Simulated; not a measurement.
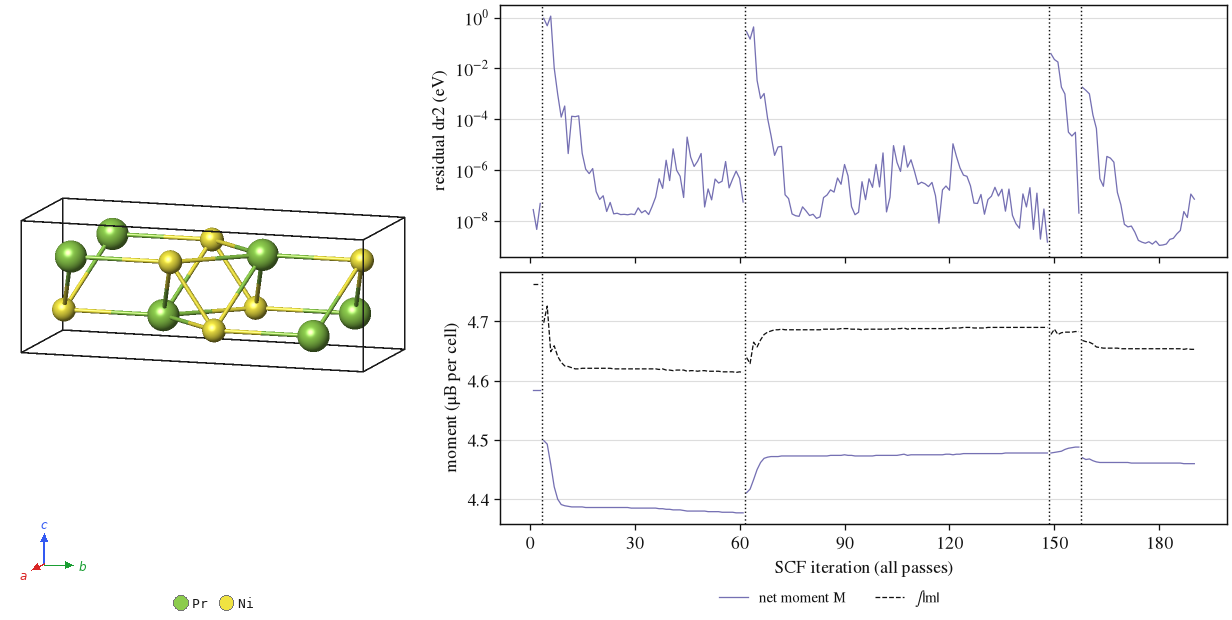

Beside the plot: the structure in its conventional cell.

The plot shows the SCF iterations of a calculation: density residual dr2, magnetic moments. Each stretch between dotted lines is the SCF of one geometry step of a relaxation. The run starts from the density of an earlier run. dr2 is the charge part; the magnetisation has a residual of its own.

PrNi (Cmcm, 4 atoms in the cell); DFT PBE+U, scalar-relativistic, plane waves, PAW; cutoff 420 eV, 6×6×6 k-mesh, Gaussian smearing of 0.05 eV, collinear spins, U = 6 eV on Pr f.

Question: Did the calculation converge?

Answer: It was still iterating, at step 190, when the time limit ended it. There are 5 passes, of 3, 58, 87, 9 and 33 iterations. In pass 5, the residual wanders between about 1.1 × 10⁻⁹ and 1.1 × 10⁻⁷ over the last 12 steps, with no lasting fall.

Question: What happens to the magnetisation?

Answer: The net moment goes from 4.6 to 4.5 μB per cell, though in an unconverged run this needn't be final.

Timing: the PBE+U fixed-volume relaxation behind this (4 atoms in its input) was stopped at its time limit after 10 min of wall time on 2 threads of Arm Neoverse V2, with a peak memory of 0.71 GiB. The host was shared with other jobs. The program was a development build.
